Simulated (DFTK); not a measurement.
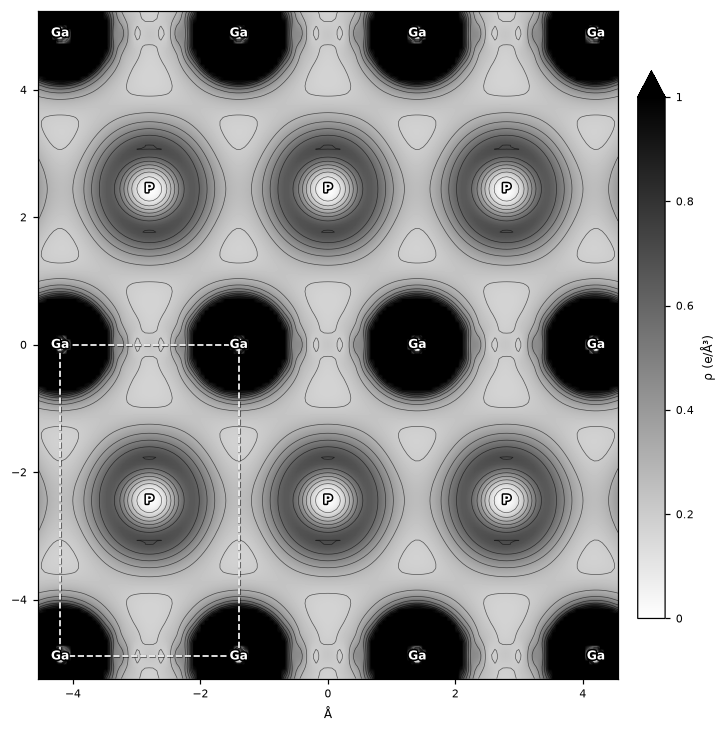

Figure. GaP. Valence pseudo-density on the (11̄0) plane of the conventional cell.

Space group P4/mmm; a generated structure, not necessarily the stable one.

Theory: DFTK, Kohn-Sham DFT of a periodic cell, PBE, dojo.nc.sr.PBE.v0_4_1.standard.upf.

What do the fields say about this system?

Atoms in the plane: Ga and P.
Ga–Ga (2.80 Å): ρ is about 0.22 e/Å³ halfway.
Ga–P (2.82 Å): ρ at the midpoint is about 0.24 e/Å³.
Between the atoms the lowest density in this plane is 0.17 e/Å³.

Timing: the PBE single point behind this (2 atoms in its input) took 4.4 min (wall time) on one thread of Intel Xeon Platinum 8259CL (Skylake/Cascade Lake). Command: `julia --threads=1 run.jl`. The host was shared, so the time is rough.
